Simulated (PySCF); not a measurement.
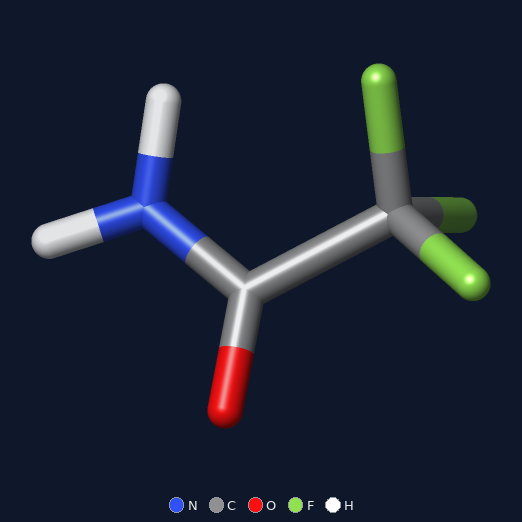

Geometry: a frame of a GFN2-xTB molecular-dynamics simulation, not a minimum. Properties computed with PBE0/def2-SVPD, gas phase (PySCF 2.14.0). Excitations: vertical, linear response.

Computed properties:

The species is C₂H₂F₃NO (`NC(=O)C(F)(F)F`).
- dipole moment: 3.68 D
- HOMO energy (Kohn–Sham orbital): −8.43 eV
- LUMO energy (Kohn–Sham orbital): −0.57 eV
- HOMO–LUMO gap: 7.87 eV
- mean static polarisability: 39.6 bohr³
- lowest vertical singlet excitation: 5.60 eV
- its oscillator strength: 0.001
- brightest of the 5 lowest singlets: 7.76 eV
- its oscillator strength: 0.12

Time and hardware: the TDDFT PBE0/def2-SVPD run behind this (9 atoms in its input) took 33 s (wall time) on one thread (processor not recorded).
